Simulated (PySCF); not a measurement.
# F6OSi2 ((F3Si)2O): what the fields show

Input

```
{"job": {"kind": "nmr", "xc": "PBE0", "basis": "pcSseg-1"}, "charge": 0, "multiplicity": 1}
Si     1.007182    -1.233844     0.222689
F      1.897273    -0.798496     1.465698
F      1.918115    -1.257921    -1.079626
F      0.438312    -2.694189     0.479459
O     -0.219872    -0.199502     0.025043
Si    -1.022562     1.181661    -0.222948
F     -0.129361     2.424084     0.209077
F     -1.397695     1.326911    -1.760144
F     -2.358652     1.181856     0.635092
```

Command:

```sh
OMP_NUM_THREADS=1 python probes_run.py task.json out
```

Geometry: PBE0-D3(BJ)/def2-SVP.

Method: PBE0/pcSseg-1, SCF density, gas phase, non-relativistic (PySCF 2.14.0).

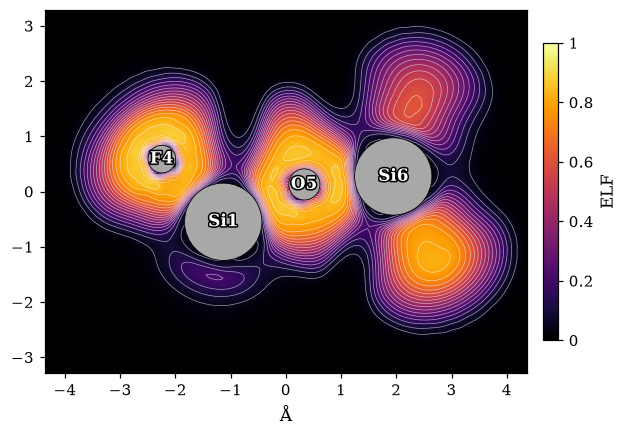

Figure 1. ELF on the plane of atoms Si1, O5 and Si6. Grey discs cover the atomic cores.

Read the bonding off the picture.

Answer. The section cuts through Si, F and O sites.
Si–F (1.59 Å): the ELF peaks at about 0.85 in the valence shell of F, 0.6 Å from its nucleus, and is about 0.50 at the midpoint.
Si–O (1.62 Å): the ELF peaks at about 0.85 between the atoms; a polar covalent bond.
The ELF also peaks beside F7, F4 and O5, away from the bonds: lone-pair regions.

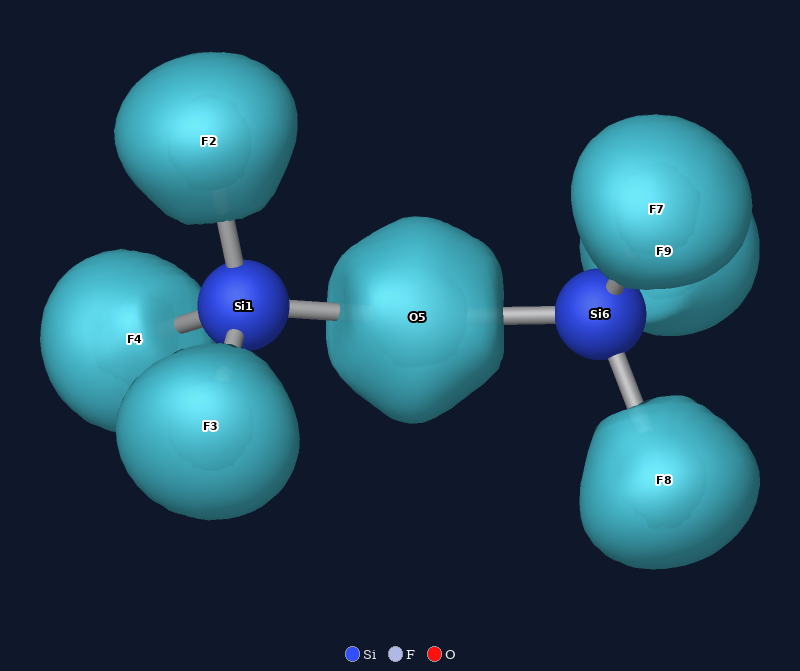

Figure 2. Isosurface of the electron localisation function at 0.75 (cyan), seen at a tilt. Only the valence region is drawn (cores and ρ < 0.01 e/Å³ removed).

Where are the electrons localised?

Answer. The surface consists of six regions wrapped around F (its lone pairs, merged into a ring or cap) and one region wrapped around O (its lone pairs, merged into a ring or cap).

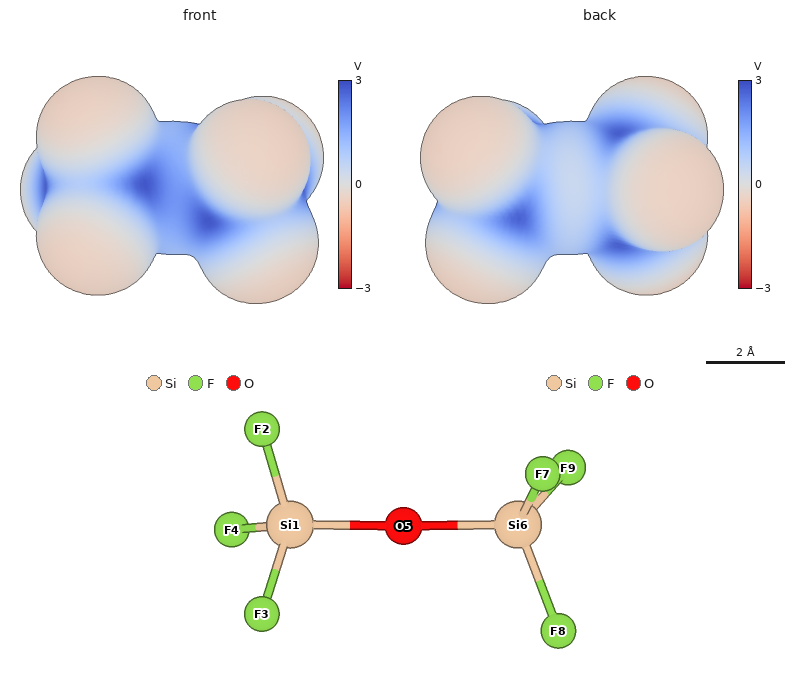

Figure 3. The electrostatic potential painted on the density surface at 0.002 e/bohr³, seen from the front and from behind; the colour scale runs from red (negative) to blue (positive). The bare structure is drawn below in the same view.

Which sites attract a positive test charge, and which a negative one?

Answer. A positive charge is drawn to the negative regions and a negative charge to the positive ones. The most negative region (about −0.4 V, or −9 kcal/mol for a unit charge) lies over the F atoms, the most positive (about +2.7 V, or +62 kcal/mol for a unit charge) over Si1 and Si6.

What dipole moment does the calculation give?

Answer. Its dipole moment is 0.13 D.

The PBE0/pcSseg-1 NMR shielding run behind this (9 atoms in its input) took 30 s of wall time on one thread of Arm Neoverse V1, with a peak memory of 0.99 GiB. The host was shared, so the time is rough.
